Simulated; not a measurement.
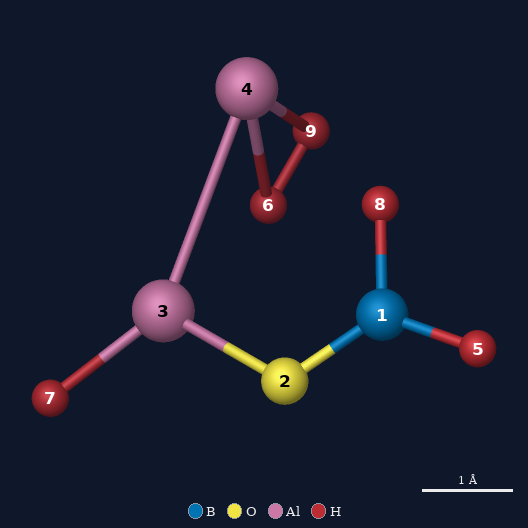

Atoms carry their numbers in the input. The computed structure is the end point of a PBE-D4/def2-SVP optimisation. No frequency run is at hand to confirm it as a minimum.

What are the angles O2–B1–H5, O2–B1–H8, B1–O2–Al3, O2–Al3–Al4, O2–Al3–H7, Al4–Al3–H7, Al3–Al4–H6, Al3–Al4–H9, Al4–H6–H9, Al4–H9–H6?

```tsv
angle	degrees
O2–B1–H5	125.1
O2–B1–H8	120.3
B1–O2–Al3	114.4
O2–Al3–Al4	97.9
O2–Al3–H7	111.5
Al4–Al3–H7	148.1
Al3–Al4–H6	54.1
Al3–Al4–H9	83.6
Al4–H6–H9	68.0
Al4–H9–H6	82.5
```

Run time: the run behind this (9 atoms in its input) took 1.9 min (wall time) on 2 threads of Arm Neoverse V1. The host was shared, and the program was a development build.
